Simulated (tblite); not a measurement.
Geometry relaxation of SnHCl3O (part 1 of 2)

- system: SnHCl3O
- method: GFN2-xTB, R-SCC (tblite 0.8.0)

The geometry comes from this level: PBE0-D4/def2-TZVP.

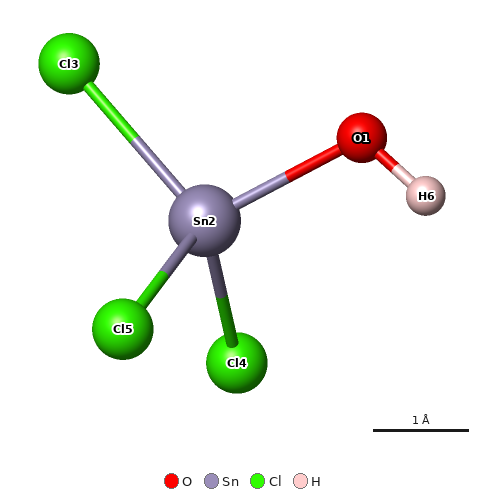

*The structure as given in the input (ball-and-stick view, seen at a tilt; atoms are numbered from 1 in the order of the input). Sticks mark near contacts.*

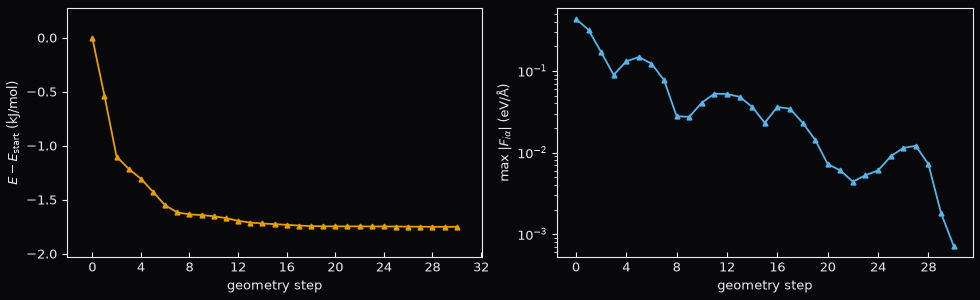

*Progress of the relaxation, step by step (steps are counted from 0).*

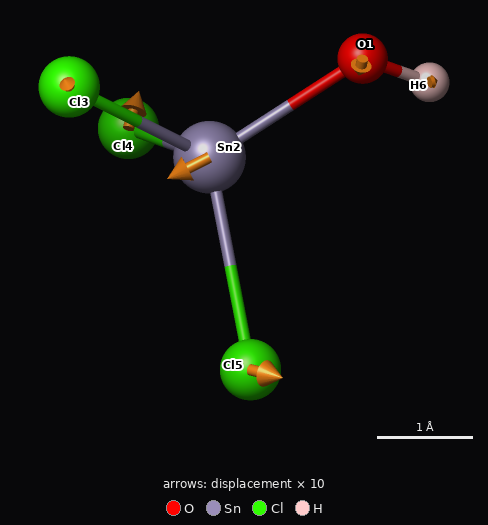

*The starting structure with the displacements as orange arrows, magnified 10 times (ball-and-stick view, seen at a tilt). The two geometries are laid on each other by the best rigid fit.*

Over 30 geometry steps the energy falls by 1.75 kJ/mol. The largest force component goes from 0.44 to 0.00072 eV/Å. Sn2 moves most after the best rigid fit: 0.050 Å. Largest moves by element: Sn 0.050 Å, Cl 0.045 Å, O 0.025 Å, H 0.010 Å. Distances before and after: O1–Sn2 1.932 → 1.967 Å, Sn2–Cl3 2.281 → 2.274 Å, Sn2–Cl4 2.296 → 2.301 Å. Among the angles that change: Cl4–Sn2–Cl5 108.2° → 110.8°, O1–Sn2–Cl4 110.7° → 108.1°, Sn2–O1–H6 113.2° → 115.6°. (Atoms are counted from 1 in the order of the input.)

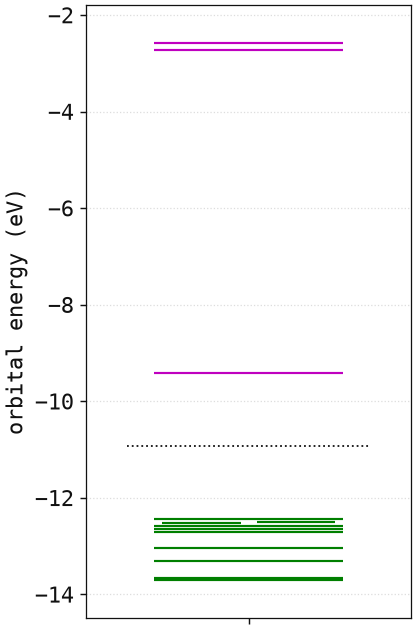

*Orbital energies near the frontier; the dotted line parts filled from empty levels, and levels within 0.02 eV of each other stand side by side.*

Highest filled −12.45 eV, lowest empty −9.41 eV, 3.04 eV apart.

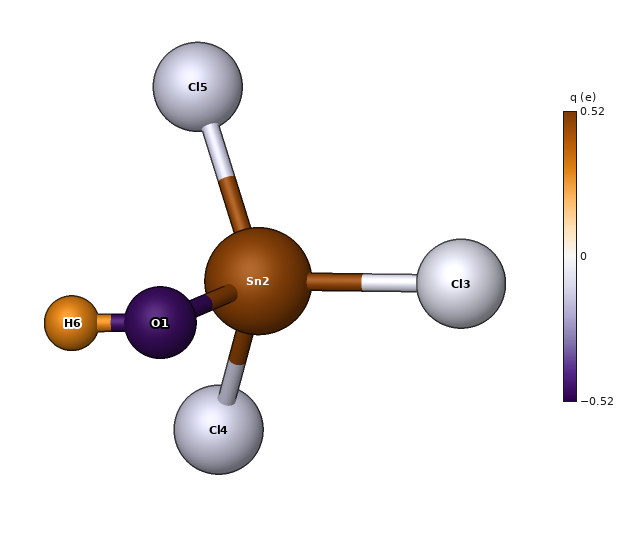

*Mulliken charges, as the colour of each atom (ball-and-stick view, seen at a tilt; atoms are numbered from 1 in the order of the input).*

By element: O −0.48, Sn +0.49, Cl −0.12 to −0.08 and H +0.32 e.

These pictures come from the run below.

Input (xtb_job.py):
```python
import json
import numpy as np
from tblite.interface import Calculator
from tblite.interface import symbols_to_numbers
from scipy.optimize import minimize

symbols = list(map(str, np.loadtxt("molecule.xyz", skiprows=2, usecols=0, dtype=str, ndmin=1)))
numbers = np.array(symbols_to_numbers(symbols))
positions = np.loadtxt("molecule.xyz", skiprows=2, usecols=(1, 2, 3), ndmin=2) / 0.5291772

calculator = Calculator("GFN2-xTB", numbers, positions, charge=0, uhf=0)
calculator.set("verbosity", 0)
calculator.set("accuracy", 0.01)
last, frames, energies, grads = [None], [], [], []

def fun(x):
    calculator.update(x.reshape(-1, 3))
    last[0] = calculator.singlepoint(last[0])
    return float(last[0].get('energy')), last[0].get('gradient').ravel()

def show(x):
    e, g = fun(x)
    frames.append(x.reshape(-1, 3).tolist())
    energies.append(e)
    grads.append(g.reshape(-1, 3).tolist())
    print(f"{len(energies) - 1:4d} {e:16.9f} {np.abs(g).max():12.3e} {np.linalg.norm(g):12.3e}")

print("step      energy/Eh       max grad     grad norm")
show(positions.ravel())
opt = minimize(fun, positions.ravel(), jac=True, method="BFGS", callback=show, options={"gtol": 3e-05, "maxiter": 500})
print("converged:", opt.success, "-", opt.message)
fun(opt.x)
sp = last[0]
final = opt.x.reshape(-1, 3)
print("final geometry (angstrom)")
for s, p in zip(symbols, final * 0.529177210903):
    print(f"{s:<2} {p[0]:12.6f} {p[1]:12.6f} {p[2]:12.6f}")
print(f"Total energy: {sp.get('energy') * 2625.4996:.8f} kJ/mol")
eps = np.atleast_2d(sp.get("orbital-energies")) * 27.211386
occ = np.atleast_2d(sp.get("orbital-occupations"))
filled = occ.sum(axis=0) if eps.shape[0] == 1 else occ[0]
homo = np.nonzero(filled > 0.5)[0].max()
print(f"HOMO {eps[0, homo]:.4f} eV")
if homo + 1 < eps.shape[1]:
    print(f"LUMO {eps[0, homo + 1]:.4f} eV, gap {eps[0, homo + 1] - eps[0, homo]:.4f} eV")
mu = sp.get("dipole") * 2.541746
print(f"dipole: {np.linalg.norm(mu):.4f} D, components " + " ".join(f"{c:.4f}" for c in mu))
q = sp.get("charges")
print("Charges:", " ".join(f"{s}{i + 1}={c:+.4f}" for i, (s, c) in enumerate(zip(symbols, q))))
out = {k: np.asarray(sp.get(k)).tolist() for k in ("energy", "gradient", "charges", "dipole", "orbital-energies", "orbital-occupations")}
out.update(symbols=symbols, positions=(positions * 0.529177210903).tolist(), final=final.tolist(), frames=frames, step_energies=energies, grads=grads, success=bool(opt.success))
json.dump(out, open("results.json", "w"))
```

File molecule.xyz:
```
6

O     -0.674300     0.477500     1.363600
Sn     0.251900    -0.201000    -0.189900
Cl     1.931200    -1.529700     0.595300
Cl    -1.175400    -1.411300    -1.519500
Cl     1.105000     1.525900    -1.439200
H     -1.396100     1.074500     1.143600
```

Run as:
```bash
python xtb_job.py
```

The program's output:
```
step      energy/Eh       max grad     grad norm
   0    -20.442677794    8.465e-03    1.598e-02
   1    -20.442881580    6.207e-03    1.061e-02
   2    -20.443097221    3.320e-03    6.158e-03
   3    -20.443139987    1.737e-03    4.626e-03
   4    -20.443175064    2.550e-03    4.439e-03
   5    -20.443220869    2.879e-03    5.202e-03
   6    -20.443268752    2.393e-03    4.881e-03
   7    -20.443293795    1.504e-03    2.710e-03
   8    -20.443300684    5.422e-04    1.312e-03
   9    -20.443303103    5.318e-04    1.339e-03
  10    -20.443307154    7.952e-04    1.727e-03
  11    -20.443313807    1.023e-03    2.194e-03
  12    -20.443323309    1.013e-03    2.350e-03
  13    -20.443329365    9.387e-04    1.744e-03
  14    -20.443332763    7.055e-04    1.142e-03
  15    -20.443335007    4.495e-04    1.128e-03
  16    -20.443337383    7.035e-04    1.321e-03
  17    -20.443340088    6.703e-04    1.261e-03
  18    -20.443341928    4.520e-04    7.802e-04
  19    -20.443342599    2.790e-04    3.821e-04
  20    -20.443342791    1.405e-04    2.836e-04
  21    -20.443342899    1.173e-04    2.286e-04
  22    -20.443342980    8.530e-05    1.965e-04
  23    -20.443343055    1.025e-04    2.271e-04
  24    -20.443343177    1.173e-04    3.177e-04
  25    -20.443343380    1.745e-04    4.260e-04
  26    -20.443343716    2.213e-04    5.117e-04
  27    -20.443344190    2.349e-04    4.910e-04
  28    -20.443344448    1.396e-04    2.854e-04
  29    -20.443344525    3.512e-05    7.945e-05
  30    -20.443344535    1.406e-05    2.606e-05
converged: True - Optimization terminated successfully.
final geometry (angstrom)
O     -0.679454     0.482304     1.339852
Sn     0.280807    -0.222270    -0.225184
Cl     1.939900    -1.536612     0.605397
Cl    -1.209709    -1.429504    -1.496651
Cl     1.114667     1.562600    -1.415685
H     -1.403911     1.079382     1.146171
Total energy: -53673.99289937 kJ/mol
HOMO -12.4487 eV
LUMO -9.4064 eV, gap 3.0423 eV
dipole: 1.3264 D, components -0.9536 0.7968 -0.4638
Charges: O1=-0.4810 Sn2=+0.4905 Cl3=-0.0799 Cl4=-0.1235 Cl5=-0.1248 H6=+0.3187
```

Trajectory as extended XYZ (Å, eV, eV/Å), 31 frames, from step=0 to step=30:
```
6
Properties=species:S:1:pos:R:3:forces:R:3 step=0 energy=-556.27360
O    -0.6743    0.4775    1.3636   -0.3352   0.2638   0.1459
Sn    0.2519   -0.2010   -0.1899    0.4353  -0.3346  -0.3472
Cl    1.9312   -1.5297    0.5953   -0.0776   0.0607  -0.0093
Cl   -1.1754   -1.4113   -1.5195   -0.0723  -0.0142   0.0317
Cl    1.1050    1.5259   -1.4392   -0.0033   0.0749   0.0320
H    -1.3961    1.0745    1.1436    0.0531  -0.0506   0.1468
6
Properties=species:S:1:pos:R:3:forces:R:3 step=1 energy=-556.27915
O    -0.6777    0.4802    1.3651   -0.1079   0.0808   0.1128
Sn    0.2564   -0.2044   -0.1935    0.3192  -0.2452  -0.2527
Cl    1.9304   -1.5291    0.5952   -0.0349   0.0269   0.0088
Cl   -1.1761   -1.4115   -1.5192   -0.0744  -0.0228   0.0220
Cl    1.1050    1.5267   -1.4389    0.0043   0.0785   0.0231
H    -1.3956    1.0740    1.1451   -0.1063   0.0818   0.0860
6
Properties=species:S:1:pos:R:3:forces:R:3 step=2 energy=-556.28502
O    -0.6823    0.4837    1.3688    0.0938  -0.0764  -0.0237
Sn    0.2668   -0.2125   -0.2018    0.0722  -0.0543  -0.0713
Cl    1.9291   -1.5281    0.5954    0.0613  -0.0492   0.0481
Cl   -1.1784   -1.4121   -1.5184   -0.0753  -0.0383   0.0037
Cl    1.1051    1.5291   -1.4381    0.0187   0.0818   0.0066
H    -1.3980    1.0758    1.1481   -0.1708   0.1364   0.0366
6
Properties=species:S:1:pos:R:3:forces:R:3 step=3 energy=-556.28618
O    -0.6828    0.4840    1.3694    0.0532  -0.0401  -0.0893
Sn    0.2707   -0.2154   -0.2050   -0.0027   0.0037  -0.0200
Cl    1.9295   -1.5284    0.5960    0.0869  -0.0694   0.0575
Cl   -1.1800   -1.4127   -1.5182   -0.0717  -0.0408   0.0001
Cl    1.1053    1.5307   -1.4378    0.0218   0.0785   0.0033
H    -1.4004    1.0776    1.1495   -0.0874   0.0681   0.0484
6
Properties=species:S:1:pos:R:3:forces:R:3 step=4 energy=-556.28713
O    -0.6829    0.4842    1.3685   -0.0079   0.0116  -0.1311
Sn    0.2736   -0.2177   -0.2078   -0.0443   0.0359   0.0097
Cl    1.9310   -1.5296    0.5973    0.0910  -0.0726   0.0571
Cl   -1.1822   -1.4138   -1.5180   -0.0637  -0.0387   0.0008
Cl    1.1058    1.5331   -1.4375    0.0217   0.0699   0.0039
H    -1.4030    1.0797    1.1514    0.0032  -0.0060   0.0597
6
Properties=species:S:1:pos:R:3:forces:R:3 step=5 energy=-556.28838
O    -0.6832    0.4845    1.3653   -0.0649   0.0589  -0.1480
Sn    0.2768   -0.2200   -0.2114   -0.0665   0.0528   0.0287
Cl    1.9344   -1.5324    0.5999    0.0725  -0.0579   0.0455
Cl   -1.1861   -1.4159   -1.5177   -0.0475  -0.0311   0.0065
Cl    1.1068    1.5374   -1.4371    0.0182   0.0523   0.0087
H    -1.4063    1.0822    1.1548    0.0881  -0.0750   0.0587
6
Properties=species:S:1:pos:R:3:forces:R:3 step=6 energy=-556.28968
O    -0.6838    0.4852    1.3593   -0.0819   0.0714  -0.1195
Sn    0.2792   -0.2218   -0.2149   -0.0562   0.0446   0.0272
Cl    1.9396   -1.5365    0.6037    0.0281  -0.0227   0.0219
Cl   -1.1914   -1.4187   -1.5172   -0.0243  -0.0179   0.0172
Cl    1.1083    1.5431   -1.4364    0.0112   0.0268   0.0178
H    -1.4095    1.0845    1.1595    0.1231  -0.1023   0.0354
6
Properties=species:S:1:pos:R:3:forces:R:3 step=7 energy=-556.29036
O    -0.6844    0.4858    1.3542   -0.0393   0.0343  -0.0635
Sn    0.2795   -0.2219   -0.2162   -0.0222   0.0181   0.0062
Cl    1.9430   -1.5392    0.6061   -0.0117   0.0089   0.0024
Cl   -1.1947   -1.4206   -1.5168   -0.0092  -0.0077   0.0256
Cl    1.1093    1.5468   -1.4358    0.0052   0.0101   0.0250
H    -1.4103    1.0850    1.1623    0.0773  -0.0636   0.0043
6
Properties=species:S:1:pos:R:3:forces:R:3 step=8 energy=-556.29055
O    -0.6845    0.4860    1.3522    0.0066  -0.0048  -0.0260
Sn    0.2788   -0.2213   -0.2160    0.0014  -0.0002  -0.0113
Cl    1.9436   -1.5397    0.6067   -0.0264   0.0205  -0.0041
Cl   -1.1955   -1.4211   -1.5164   -0.0060  -0.0046   0.0279
Cl    1.1096    1.5476   -1.4354    0.0031   0.0064   0.0270
H    -1.4096    1.0844    1.1628    0.0213  -0.0172  -0.0134
6
Properties=species:S:1:pos:R:3:forces:R:3 step=9 energy=-556.29062
O    -0.6844    0.4859    1.3514    0.0246  -0.0201  -0.0121
Sn    0.2784   -0.2210   -0.2159    0.0087  -0.0058  -0.0183
Cl    1.9433   -1.5394    0.6067   -0.0273   0.0212  -0.0043
Cl   -1.1956   -1.4212   -1.5159   -0.0067  -0.0047   0.0272
Cl    1.1096    1.5477   -1.4350    0.0030   0.0071   0.0263
H    -1.4090    1.0839    1.1626   -0.0023   0.0023  -0.0188
```

The tblite run behind this (6 atoms in its input) needed 2.5 s of wall time on one thread of Intel Xeon at 2.7 GHz. The host was shared with other jobs, which can slow a run.
